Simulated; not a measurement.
# ZrTi4: one candidate of a structure search

Aim: relax a trial structure of ZrTi4 and see where it ends.

Computed with an electronic-structure code (DFT PBE, scalar-relativistic, plane waves, PAW, unless a step's input says otherwise).

1 further run of the same task is left out (it didn't finish).

**1. The structure to begin with**

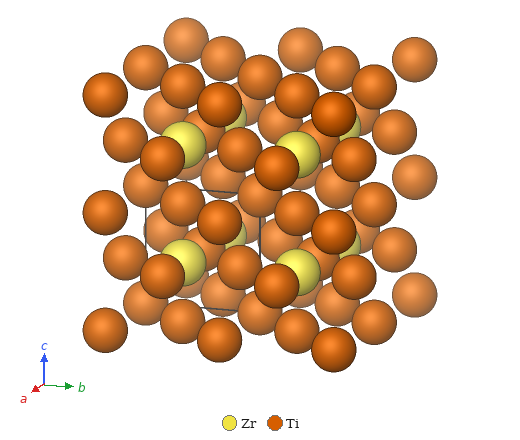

The starting structure, seen slightly off an axis (zirconium yellow, titanium orange). 2×2×2 cells are drawn. Atoms on the faces are drawn again on the opposite ones.

As a file:

```cif
data_structure
_symmetry_space_group_name_H-M 'Pm-3m'
_symmetry_Int_Tables_number 221
_cell_length_a 4.4333
_cell_length_b 4.4333
_cell_length_c 4.4333
_cell_angle_alpha 90.000
_cell_angle_beta 90.000
_cell_angle_gamma 90.000
_cell_volume 87.13
loop_
_atom_site_label
_atom_site_type_symbol
_atom_site_symmetry_multiplicity
_atom_site_Wyckoff_symbol
_atom_site_fract_x
_atom_site_fract_y
_atom_site_fract_z
_atom_site_occupancy
Zr1 Zr 1 b 0.50000 0.50000 0.50000 1
Ti1 Ti 3 c 0.00000 0.50000 0.50000 1
Ti2 Ti 1 a 0.00000 0.00000 0.00000 1
```

Recipe of the guess: random cell by space group and Wyckoff sites (Pm-3m, No. 221). The dimensions are guesses.

**2. The guess as it stands, on a coarse mesh**

The input, input.yaml:

```yaml
crystal:
  lattice:
    - [4.43326076, 0.0, 0.0]
    - [0.0, 4.43326076, 0.0]
    - [0.0, 0.0, 4.43326076]
  atoms:
    - { symbol: Zr, position: [0.5, 0.5, 0.5] }
    - { symbol: Ti, position: [0.0, 0.5, 0.5] }
    - { symbol: Ti, position: [0.5, 0.0, 0.5] }
    - { symbol: Ti, position: [0.5, 0.5, 0.0] }
    - { symbol: Ti, position: [0.0, 0.0, 0.0] }
basis:
  ecutwfc: 420
kpoints:
  mp_grid: { grid: [4, 4, 4] }
hamiltonian:
  xc: pbe
scf:
  occupations: { method: gaussian, width: 0.1 }
  lower_state_search: "off"
output:
  forces: true
  stress: true
  eigenvalues: true
```

The run is started by

```
> dft run input.yaml --threads 1 --pin off --max-ram 2048MiB --backend cpu --events-out ev --progress --plain --runs-dir out
```

What it wrote, cut to the lines that bear on the results:

```text
Warning: RAYON_NUM_THREADS=1 ignored (pool sized by the plan → 1); use --threads N
[...]
Pseudopotentials: kind: paw
Pseudopotential: Zr, paw, valence charge 12, recommended cutoff 420 eV (normal), Zr.paw
Pseudopotential: Ti, paw, valence charge 12, recommended cutoff 420 eV (normal), Ti.paw
Functional definition: PBE
[...]
Crystal: 5 atoms, lattice volume = 87.130 Å³
Basis set: ecut = 420 eV, 1743 PW (Γ), exchange–correlation on 60×60×60 points (8 copies of the dense FFT grid, shifted against one another)
Bands: 36, of which v1, the nominal top of the filled ones, is band 30 counted from 1 (29 counted from 0)
Symmetry: 48 space group operations
Space group: Pm-3m (ITA 221), of the structure as read, at distance tolerance 4.4e-5 Å
[...]
SCF converged after 9 iterations
Free energy (F): -14175.729440 eV
[...]
E sigma→0 (E₀):  -14175.706989 eV
Entropy (-TS):   -0.044903 eV (-8.981 meV/atom)
Fermi energy:    14.205781 eV
[...]
--- Forces (eV/Å), atoms counted from 1 ---
  atom   1  Zr     0.00000000     0.00000000     0.00000000
  atom   2  Ti     0.00000000     0.00000000     0.00000000
  atom   3  Ti     0.00000000    -0.00000000     0.00000000
  atom   4  Ti     0.00000000    -0.00000000    -0.00000000
  atom   5  Ti    -0.00000000    -0.00000000     0.00000000
[...]
--- Stress (GPa, compression-positive) ---
       21.980067      -0.000000       0.000000
       -0.000000      21.980067       0.000000
        0.000000       0.000000      21.980067
  P = ⅓ Tr σ = 21.9801 GPa (219.801 kbar)
--- Band table (eV; the first three rows and the last of 10) ---
[...]
```

Wall time 3 s (1 thread of Arm Neoverse V1, shared host); peak memory 0.35 GiB.

Read-out: pressure 22.0 GPa, largest force 0.00 eV/Å, gap on this mesh none (metal). A cheap, loose relaxation comes first.

(Continued in part 2 of 3.)
